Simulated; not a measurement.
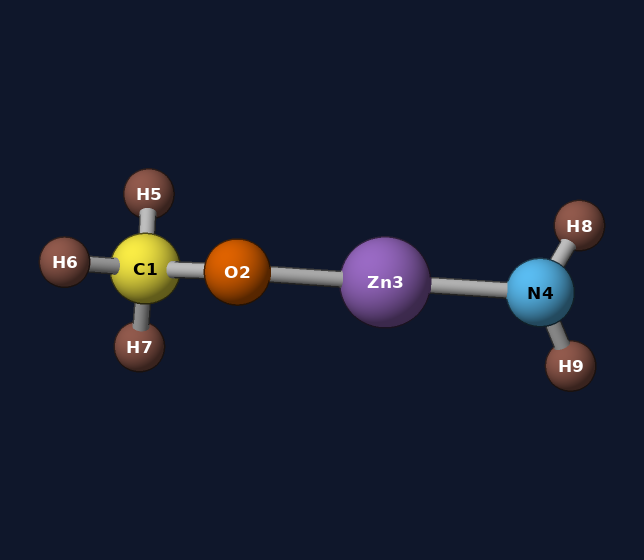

The questions are on Mulliken charges. The geometry was computed by an optimisation with PBE0-D4/def2-TZVP. Method: RKS PBE-D4/def2-TZVPP.

Which atom carries the highest charge (most positive or least negative)?

Zn3 (0.34 e).

And the lowest?

O2 (−0.40 e).

Give the Mulliken charges atom by atom.

```
atom  value (e)
  C1      −0.09
  O2      −0.40
 Zn3       0.34
  N4      −0.39
  H5       0.08
  H6       0.09
  H7       0.08
  H8       0.14
  H9       0.14
```

Mulliken values depend strongly on the basis set and can even reverse the polarity of a bond.

Cost: the PBE-D4/def2-TZVPP single point behind this (9 atoms in its input) took 0.8 s of wall time on 4 threads of AMD EPYC 9R45. The host was shared with other jobs. The program was a development build.
